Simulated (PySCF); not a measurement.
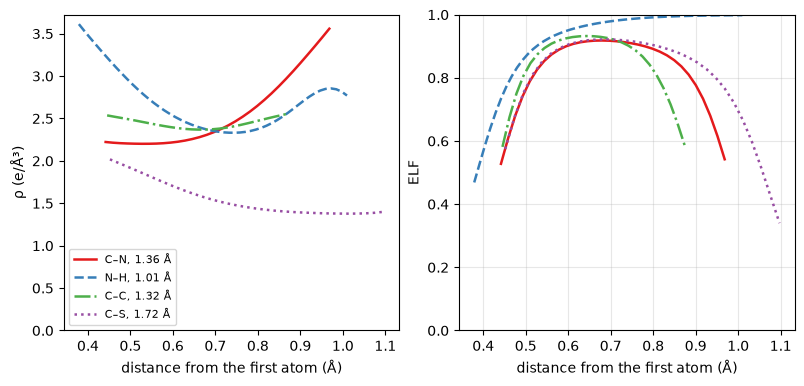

Figure 1: C5H8NS (doublet). Electron density and electron localisation function along straight lines between neighbouring atoms. The curves leave out the atomic cores.

Geometry: GFN2-xTB.

Level of theory: UKS B3LYP, pcH-1 on C H N S, non-relativistic, mean-field spin-orbit, GIAO (PySCF).

| atom | x (Å) | y (Å) | z (Å) |
| --- | --- | --- | --- |
| C | -2.7537 | -0.2604 | 0.7867 |
| C | -1.7239 | -0.2856 | -0.1063 |
| S | -1.7611 | -1.4328 | -1.3888 |
| N | -0.6913 | 0.5940 | -0.0254 |
| C | 0.5352 | 0.4766 | -0.7794 |
| C | 1.5585 | -0.3596 | -0.0656 |
| C | 2.7761 | 0.0526 | 0.2300 |
| H | -3.5843 | -0.9295 | 0.6750 |
| H | -2.7582 | 0.4162 | 1.6244 |
| H | -0.6392 | 1.1414 | 0.8215 |
| H | 0.2837 | 0.0055 | -1.7362 |
| H | 0.9256 | 1.4806 | -0.9674 |
| H | 1.2221 | -1.3502 | 0.2100 |
| H | 3.4835 | -0.5778 | 0.7409 |
| H | 3.1225 | 1.0370 | -0.0414 |

### What can be read from the curves?

C–N (1.36 Å): ρ is about 2.3 e/Å³ halfway; the ELF peaks at about 0.90 between the atoms, as expected for a covalent bond.
N–H (1.01 Å): the density is about 2.9 e/Å³ at the midpoint; the ELF climbs to about 1 towards the hydrogen, as it does in any bond to H: an ordinary covalent bond to hydrogen.
C–C (1.32 Å): ρ at the midpoint is about 2.4 e/Å³; the ELF peaks at about 0.95 between the atoms (a multiple bond).
C–S (1.72 Å): the density is about 1.4 e/Å³ at the midpoint; the ELF peaks at about 0.90 between the atoms, as expected for a covalent bond.

The PySCF run behind this (15 atoms in its input) needed 1.8 min (wall time) on one thread of Arm Neoverse N1, with a peak memory of 1.1 GiB. The host was shared, so the time is rough.
